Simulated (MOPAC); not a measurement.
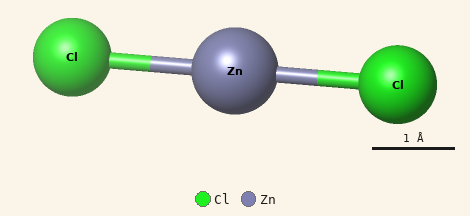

Figure 1. The structure as given in the input (ball-and-stick view, seen at a tilt). Sticks mark near contacts. Bond lengths as drawn: Cl–Zn 2.03 Å.

# Frequency calculation of ZnCl$_{2}$

- system: ZnCl$_{2}$, SMILES [Cl][Zn][Cl]
- method: PM6-D3, closed shell, dispersion D3 (MOPAC 23.2.5)

The geometry was optimised with PM6-D3.

**The input (calc.mop)**
```
PM6-D3 FORCE THERMO(200,600,200) AUX(PRECISION=6) T=10M THREADS=1
job Cl2Zn

Cl    -1.648395 +1     0.871980 +1    -0.819181 +1
Zn     0.015889 +1     0.055301 +1     0.016429 +1
Cl     1.680111 +1    -0.761562 +1     0.851984 +1
```

Run on 1 thread of AMD EPYC (Zen 3), 64 GiB of memory available, shared host.

Launched with:
```bash
mopac calc.mop
```

**Output**
```
MOPAC v23.2.5
PM6-D3 CALCULATION RESULTS

 *  PM6-D3     - CORRECT DISPERSION USING D3 METHOD
 *  FORCE      - FORCE CALCULATION SPECIFIED
 *  THREADS=1  - MULTI-THREADING NOT USED
 *  AUX        - OUTPUT AUXILIARY INFORMATION
 *  THERMO     - THERMODYNAMIC QUANTITIES TO BE CALCULATED
PM6-D3 FORCE THERMO(200,600,200) AUX(PRECISION=6) T=10M THREADS=1
 job Cl2Zn

   ATOM   CHEMICAL          X               Y               Z
  NUMBER   SYMBOL      (ANGSTROMS)     (ANGSTROMS)     (ANGSTROMS)

     1      Cl         -1.64839500  *   0.87198000  *  -0.81918100  *
     2      Zn          0.01588900  *   0.05530100  *   0.01642900  *
     3      Cl          1.68011100  *  -0.76156200  *   0.85198400  *

          CARTESIAN COORDINATES

    NO.       ATOM           X           Y           Z

     1        Cl         -1.6484      0.8720     -0.8192
     2        Zn          0.0159      0.0553      0.0164
     3        Cl          1.6801     -0.7616      0.8520

           Empirical Formula: Cl2 Zn  =     3 atoms

      MOLECULAR POINT GROUP   :   D*h

      RHF CALCULATION, NO. OF DOUBLY OCCUPIED LEVELS = 8

          HEAT OF FORMATION =     -51.726328 KCALS/MOLE

          CARTESIAN COORDINATE DERIVATIVES

   NUMBER  ATOM         X            Y            Z

     1      Cl     -0.003038     0.001979     0.000000
     2      Zn     -0.000165    -0.003958     0.000000
     3      Cl      0.003203     0.001979     0.000000

 DIPOLE           X         Y         Z       TOTAL
 POINT-CHG.    -0.000    -0.000     0.000     0.000
 HYBRID         0.000    -0.000     0.000     0.000
 SUM           -0.000    -0.000     0.000     0.000

          GRADIENT NORM =   0.00656

          TIME FOR SCF CALCULATION =    0.02

          TIME FOR DERIVATIVES     =    0.00

          MOLECULAR WEIGHT =  136.29

          ROTATIONAL CONSTANTS IN CM(-1)

          A =    0.00000000   B =    0.05749534   C =    0.05749534

           PRINCIPAL MOMENTS OF INERTIA IN UNITS OF 10**(-40)*GRAM-CM**2

          A =        0.0000   B =      486.8699   C =      486.8699

          ORIENTATION OF MOLECULE IN FORCE CALCULATION

    NO.       ATOM         X         Y         Z

     1         Cl      -2.0335   -0.0001    0.0000
     2         Zn      -0.0000   -0.0001    0.0000
     3         Cl       2.0335    0.0001    0.0000

    FIRST DERIVATIVES WILL BE USED IN THE CALCULATION OF SECOND DERIVATIVES

          ESTIMATED TIME TO COMPLETE CALCULATION =        0.28 SECONDS

    FOR POINT-GROUP D*h  THERE ARE 120 UNIQUE SYMMETRY FUNCTIONS.

 STEP:   1 TIME =     0.01 SECS, INTEGRAL =      0.01 TIME LEFT:    599.98
 STEP:   2 TIME =     0.01 SECS, INTEGRAL =      0.02 TIME LEFT:    599.97
 STEP:   3 TIME =     0.01 SECS, INTEGRAL =      0.02 TIME LEFT:    599.96
 STEP:   4 TIME =     0.01 SECS, INTEGRAL =      0.03 TIME LEFT:    599.95
 STEP:   5 TIME =     0.01 SECS, INTEGRAL =      0.04 TIME LEFT:    599.95
 STEP:   6 TIME =     0.01 SECS, INTEGRAL =      0.05 TIME LEFT:    599.94
 STEP:   7                       INTEGRAL =      0.05 TIME LEFT:    599.94
 STEP:   8                       INTEGRAL =      0.05 TIME LEFT:    599.94
 STEP:   9                       INTEGRAL =      0.05 TIME LEFT:    599.94

(To convert to Hartree/Bohr^2, multiply by (10^(-21) x N x a0^2)/(4.184 x 627.51) =  0.0642)

           FORCE MATRIX IN MILLIDYNES/ANGSTROM

                 Cl  1      Zn  2      Cl  3
 ------------------------------------------
    Cl    1   1.412554
    Zn    2   2.048101   4.094480
    Cl    3   0.637926   2.047300   1.412554

          HEAT OF FORMATION =     -51.726328 KCALS/MOLE

          ZERO POINT ENERGY       1.256 KCAL/MOL

           NORMAL COORDINATE ANALYSIS (Total motion = 1 Angstrom)

   Root No.       1         2         3         4

                 1 Piu     1 Piu     1 Sig     1 Siu

                 117.4     117.4     192.9     451.0

           1    0.0000   -0.0000    0.5000   -0.3242
           2   -0.3242    0.0009    0.0000    0.0000
           3   -0.0009   -0.3242    0.0000   -0.0000
           4   -0.0000    0.0000   -0.0000    0.3516
           5    0.3516   -0.0010   -0.0000    0.0000
           6    0.0010    0.3516   -0.0000    0.0000
           7    0.0000   -0.0000   -0.5000   -0.3242
           8   -0.3242    0.0009   -0.0000   -0.0000
           9   -0.0009   -0.3242    0.0000   -0.0000

           MASS-WEIGHTED COORDINATE ANALYSIS (NORMAL COORDINATES)

   Root No.       1         2         3         4

                 1 Piu     1 Piu     1 Sig     1 Siu

                 117.4     117.4     192.9     451.0

           1    0.0000    0.0000    0.7071   -0.4898
           2   -0.4898   -0.0007    0.0000    0.0000
           3    0.0007   -0.4898    0.0000   -0.0000
           4   -0.0000   -0.0000   -0.0000    0.7213
           5    0.7213    0.0010   -0.0000    0.0000
           6   -0.0010    0.7213   -0.0000    0.0000
           7    0.0000    0.0000   -0.7071   -0.4898
           8   -0.4898   -0.0007   -0.0000   -0.0000
           9    0.0007   -0.4898    0.0000   -0.0000

          DESCRIPTION OF VIBRATIONS

 VIBRATION          2    1Piu        ATOM PAIR     ENERGY CONTRIBUTION    RADIAL
 FREQUENCY           117.44         Cl1 -- Zn2         +50.0% ( 76.1%)      0.0%
 TRANSITION DIPOLE   1.1486         Zn2 -- Cl3         +50.0% ( 76.1%)      0.0%
 TRAVEL (Ang.)       0.1624
 REDUCED MASS       21.7769
 EFFECTIVE MASS     49.8892
 FORCE CONSTANT      0.1769

 VIBRATION          3    1Sig        ATOM PAIR     ENERGY CONTRIBUTION    RADIAL
 FREQUENCY           192.89         Cl1 -- Zn2         +50.0% ( 95.2%)    100.0%
 TRANSITION DIPOLE   0.0000         Zn2 -- Cl3         +50.0% ( 95.2%)    100.0%
 TRAVEL (Ang.)       0.1404
 REDUCED MASS       17.7265
 EFFECTIVE MASS     35.4530
 FORCE CONSTANT      0.3886

 VIBRATION          4    1Siu        ATOM PAIR     ENERGY CONTRIBUTION    RADIAL
 FREQUENCY           451.02         Zn2 -- Cl3         +50.0% ( 77.4%)    100.0%
 TRANSITION DIPOLE   3.9679         Cl1 -- Zn2         +50.0% ( 77.4%)    100.0%
 TRAVEL (Ang.)       0.0829
 REDUCED MASS       21.7769
 EFFECTIVE MASS     49.8892
 FORCE CONSTANT      2.6099

      SYMMETRY NUMBER FOR POINT-GROUP D*h =  2

          SYSTEM IS A GROUND STATE

 job Cl2Zn

          MOLECULE IS LINEAR

          THERE ARE  4 GENUINE VIBRATIONS IN THIS SYSTEM
          THIS THERMODYNAMICS CALCULATION IS LIMITED TO
          MOLECULES WHICH HAVE NO INTERNAL ROTATIONS

                    CALCULATED THERMODYNAMIC PROPERTIES
                                          *
   TEMP. (K)   PARTITION FUNCTION   H.O.F.    ENTHALPY  HEAT CAPACITY ENTROPY
                                   KCAL/MOL   CAL/MOLE    CAL/K/MOL  CAL/K/MOL

 298.00  VIB.     0.9938D+01                  1403.6055     7.0774     9.2733
         ROT.     0.1801D+04                   592.1869     1.9872    16.8837
         INT.     0.1790D+05                  1995.7924     9.0646    26.1570
         TRA.     0.1538D+28                  1480.4672     4.9680    40.6386
         TOT.                      -51.726    3476.2596    14.0326    66.7956

 200.00  VIB.     0.4263D+01                   741.6626     6.3262     6.5897
         ROT.     0.1209D+04                   397.4409     1.9872    16.0912
         INT.     0.5153D+04                  1139.1034     8.3134    22.6809
         TRA.     0.8457D+27                   993.6021     4.9680    38.6575
         TOT.                      -53.070    2132.7056    13.2814    61.3384

 400.00  VIB.     0.2098D+02                  2145.5912     7.4285    11.4122
         ROT.     0.2418D+04                   794.8817     1.9872    17.4687
         INT.     0.5072D+05                  2940.4729     9.4157    28.8809
         TRA.     0.2392D+28                  1987.2043     4.9680    42.1010
         TOT.                      -50.275    4927.6771    14.3837    70.9819

 600.00  VIB.     0.6783D+02                  3663.9562     7.7047    14.4867
         ROT.     0.3627D+04                  1192.3226     1.9872    18.2744
         INT.     0.2460D+06                  4856.2788     9.6919    32.7611
         TRA.     0.4394D+28                  2980.8064     4.9680    44.1154
         TOT.                      -47.366    7837.0852    14.6599    76.8765

   *: NOTE: HEATS OF FORMATION ARE RELATIVE TO THE
            ELEMENTS IN THEIR STANDARD STATE AT 298K
              (=  Standard Enthalpy of Formation).

            Hvib:  Zero-point energy is not included.
                   frequencies of less than zero cm-1 are not included.
            Hrot = (3/2)RT
            Htra = (3/2)RT + pV = (5/2)RT

            Heat capacity is Cp, not Cv

           FORCE CONSTANT IN CARTESIAN COORDINATES (Millidynes/A)

    ATOM   CHEMICAL       X               Y               Z
   NUMBER   SYMBOL  FORCE CONSTANT  FORCE CONSTANT  FORCE CONSTANT

      1      Cl        1.407754        0.070027        0.070027
      2      Zn        4.076705        0.276392        0.276392
      3      Cl        1.407754        0.070027        0.070027

 *                    *
 * JOB ENDED NORMALLY *
 *                    *

 TOTAL JOB TIME:             0.08 SECONDS

 == MOPAC DONE ==
```

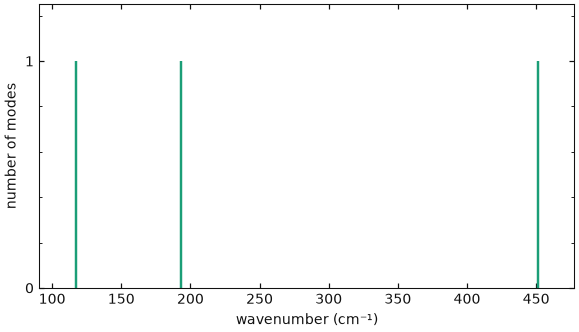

Figure 2. Harmonic vibrational wavenumbers from the force constants; neighbouring modes closer than 3 cm⁻¹ are counted in one stick. 3 modes from 117 to 451 cm⁻¹, none imaginary.

**Summary**

| quantity | value |
| --- | --- |
| outcome | converged |
| heat of formation | −51.73 kcal/mol |
| basis functions | 22 |
| zero-point energy | 0.002002 hartree |
| wavenumbers, lowest and highest | 117 and 451 cm⁻¹ |
| peak memory | 0.069 GiB |

**Remarks**

MOPAC's energies along a path are heats of formation.
